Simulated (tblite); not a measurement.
Run report: C2H2F3, frequency calculation

System: C2H2F3, multiplicity 2.
Method: GFN2-xTB harmonic vibrations, gas phase (tblite 0.8.0).

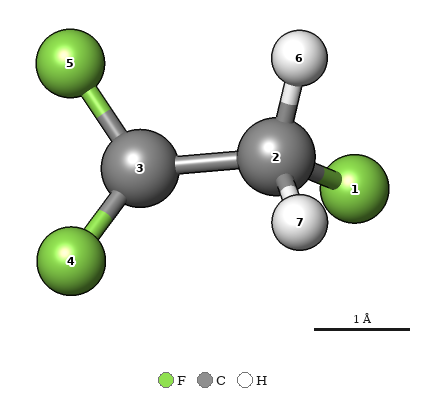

*The structure (ball-and-stick view, seen at a tilt; atoms are numbered from 1 in the order of the input).*

**The input**
```
{"job": {"kind": "ir", "xc": "GFN2-xTB", "basis": "xTB"}, "charge": 0, "multiplicity": 2}
F      1.141906     0.128981    -1.381621
C      0.768808    -0.208541    -0.096462
C     -0.588280     0.294896     0.225086
F     -1.586495    -0.577439     0.360016
F     -0.719875     1.279016     1.113624
H      1.516530     0.245174     0.565159
H      0.794402    -1.303969    -0.051969
```

The first line tells a small driver script what to run in tblite; the rest is the geometry in Å.

Hardware: 1 CPU thread, shared host.

Command:
```bash
OMP_NUM_THREADS=1 python <driver script> task.json out
```

**The program's output**
```
mode    cm-1     km/mol
  1      34.5     10.06
  2     241.0     11.82
  3     330.5      0.00
  4     397.2      8.47
  5     507.4     14.12
  6     867.6     19.82
  7     909.5     14.40
  8     982.3     99.32
  9    1166.0     70.27
 10    1246.4    174.00
 11    1261.0     53.60
 12    1304.9     38.02
 13    1374.6      9.86
 14    2920.6      7.90
 15    2937.5      2.90
ZPE 98.579  H(298)-E 115.056  G(298)-E 20.903 kJ/mol  S 315.79 J/(mol K)
```

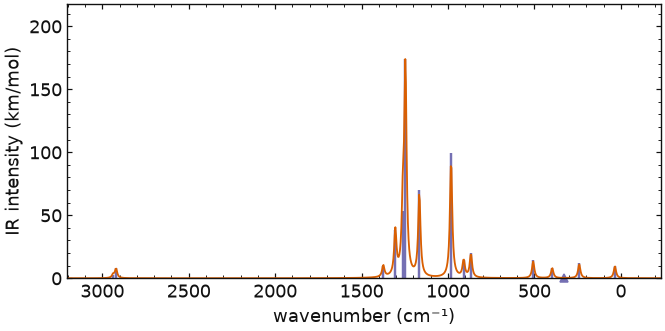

*Harmonic infrared spectrum, unscaled: sticks (degenerate modes added up, dark ones marked on the axis) with a Lorentzian envelope of 16 cm⁻¹ full width, scaled to the tallest stick.*

15 modes from 34 to 2938 cm⁻¹, none imaginary. The strongest line is at 1246 cm⁻¹ (174 km/mol). All modes, in cm⁻¹ (km/mol): 34 (10.1), 241 (11.8), 330 (0.0), 397 (8.5), 507 (14.1), 868 (19.8), 910 (14.4), 982 (99), 1166 (70), 1246 (174), 1261 (54), 1305 (38), 1375 (9.9), 2921 (7.9), 2938 (2.9).

**Results in brief**

```json
{"quantity": "outcome", "value": "converged"}
{"quantity": "total energy", "value": "−528.2022 eV"}
{"quantity": "zero-point energy", "value": "23.5610 kcal/mol"}
{"quantity": "peak memory", "value": "0.49 GiB"}
```

The GFN2-xTB harmonic vibrations run behind this (7 atoms in its input) needed 0.13 s of wall time on one thread of Arm Neoverse V1. The machine was shared, so the time is rough.
